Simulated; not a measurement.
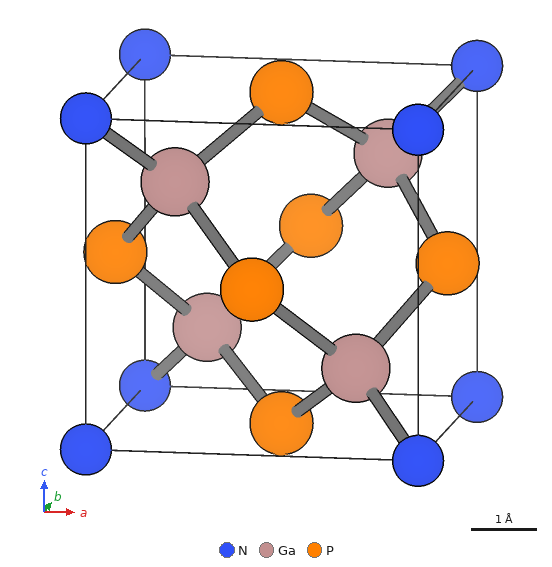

Ball-and-stick drawing of the structure, looking slightly off an axis. Thin lines show the conventional unit cell, with boundary atoms drawn in all their periodic places.

Ga$_{4}$P$_{3}$N, space group P-43m (No. 215), a = 5.21 Å, b = 5.21 Å, c = 5.21 Å, α = 90.00°, β = 90.00°, γ = 90.00°.

Computational set-up: unnamed code, difference of finished runs, DFT, r2SCAN, plane waves, PAW, wavefunction cutoff 500 eV.

**What is the electronic character?**

A semiconductor at this level, with a gap of 0.12 eV.

The structure was taken from a structure type filled with these elements by a generator (whether the compound takes this form wasn't checked). Earlier steps of the study may have refined or changed the cell and positions. It went into a calculation with the program.
